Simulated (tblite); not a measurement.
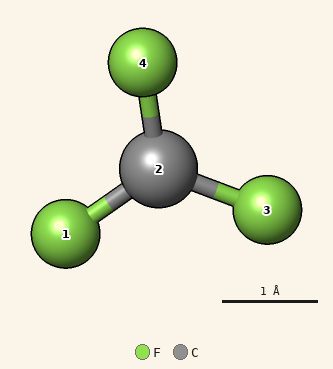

**Figure 1.** The input geometry (ball-and-stick view, seen at a tilt; atoms are numbered from 1 in the order of the input).

## Run report: CF3 (charge +1), frequency calculation

- system: CF3, charge +1, SMILES FC(F)=[F+]
- method: GFN2-xTB harmonic vibrations, gas phase (tblite 0.8.0)

### The input
```
{"job": {"kind": "ir", "xc": "GFN2-xTB", "basis": "xTB"}, "charge": 1, "multiplicity": 1}
F     -0.205424     1.223073    -0.013088
C      0.010007     0.004777    -0.023024
F     -0.935954    -0.791907     0.011584
F      1.172335    -0.416897    -0.066867
```

The first line tells a small driver script what to run in tblite; the rest is the geometry in Å.

Run on 1 CPU thread, shared host.

Launched with:
```bash
OMP_NUM_THREADS=1 python <driver script> task.json out
```

### What the program printed
```
mode    cm-1     km/mol
  1     495.2     28.80
  2     495.6     28.80
  3     623.4     90.51
  4     998.1      0.00
  5    1564.4    490.56
  6    1564.8    490.75
ZPE 34.342  H(298)-E 45.957  G(298)-E -29.492 kJ/mol  S 253.06 J/(mol K)
```

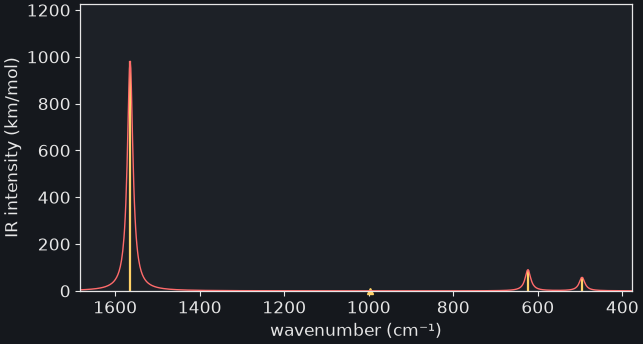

**Figure 2.** Harmonic infrared spectrum, unscaled: sticks (degenerate modes added up, dark ones marked on the axis) with a Lorentzian envelope of 16 cm⁻¹ full width, scaled to the tallest stick. 6 modes from 495 to 1565 cm⁻¹, none imaginary. The strongest line is at 1565 cm⁻¹ (981 km/mol). All modes, in cm⁻¹ (km/mol): 495 (29), 496 (29), 623 (91), 998 (0.0), 1564 (491), 1565 (491).

### Summary

```csv
quantity,value
outcome,converged
total energy,−427.5148 eV
zero-point energy,8.2080 kcal/mol
peak memory,0.49 GiB
```

The GFN2-xTB harmonic vibrations run behind this (4 atoms in its input) needed 0.07 s (wall time) on one thread of AMD EPYC 7B13. The machine was shared with other jobs.
